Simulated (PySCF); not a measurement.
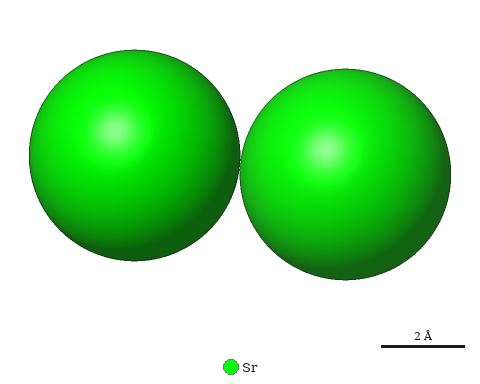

A diatomic species, drawn at its wB97X/3-21G bond length. The species is neutral and a spin singlet. Program: PySCF 2.14.0; non-relativistic.

Give the equilibrium distance, the harmonic wavenumber and the dissociation energy to ground-configuration atoms with BHandHLYP/3-21G; MP2/3-21G; PBE/3-21G; PBE0/3-21G; r2SCAN/3-21G; r2SCAN0/3-21G; revPBE/3-21G; wB97X/3-21G.

The species is Sr₂.

| level | r_e (Å) | ω_e (cm⁻¹) | D_e (eV) |
| --- | --- | --- | --- |
| BHandHLYP/3-21G | 5.438 | 18 | 0.02 |
| MP2/3-21G | 5.977 | 12 | 0.03 |
| PBE/3-21G | 4.840 | 43 | 0.15 |
| PBE0/3-21G | 4.894 | 41 | 0.14 |
| r2SCAN/3-21G | 4.865 | 45 | 0.19 |
| r2SCAN0/3-21G | 4.910 | 42 | 0.17 |
| revPBE/3-21G | 4.915 | 40 | 0.11 |
| wB97X/3-21G | 5.157 | 28 | 0.11 |
